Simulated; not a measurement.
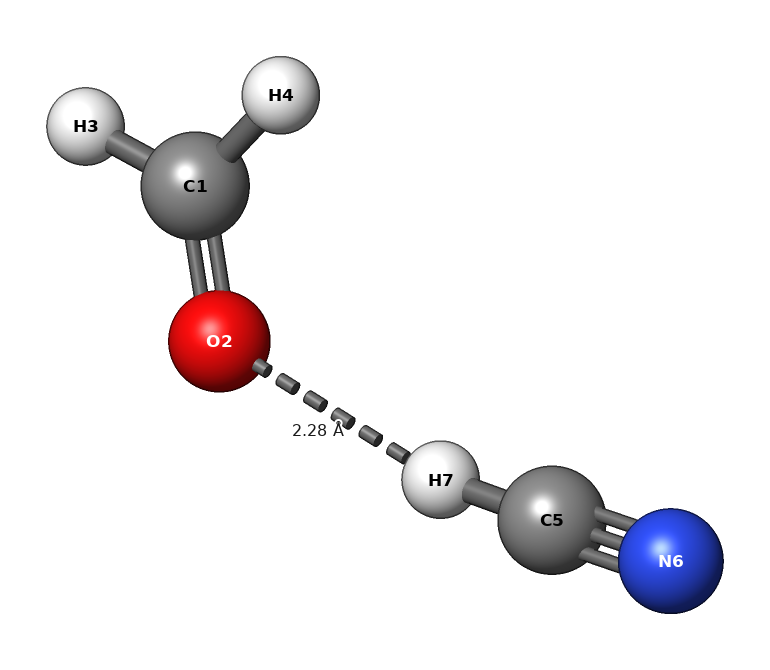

Two molecules or ions; the broken line marks their closest contact (measured against van der Waals radii). Geometry: a pair of rigid molecules at a changed separation. Program: an electronic-structure code.

**Which two species are they?**

CH2O and CHN (`C#N.C=O`).

Give the counterpoise-corrected interaction energy (kJ/mol, monomers kept as in the pair) with RHF-CCSD(T) (frozen core)/def2-TZVPPD; ωB97M-V/def2-TZVPPD; PBE-D4/def2-TZVPPD; B3LYP-D4/def2-TZVPPD; r2SCAN-D4/def2-TZVPPD.

| level | interaction energy (kJ/mol) |
| --- | --- |
| RHF-CCSD(T) (frozen core)/def2-TZVPPD | −17.4 |
| ωB97M-V/def2-TZVPPD | −18.6 |
| PBE-D4/def2-TZVPPD | −18.6 |
| B3LYP-D4/def2-TZVPPD | −19.0 |
| r2SCAN-D4/def2-TZVPPD | −17.6 |

Cost: 15 timed runs behind this (inputs of 3 to 7 atoms) took 1.6 to 54 s of wall time each (median 2.5 s), on 2 threads (processor not recorded). The program was a development build.
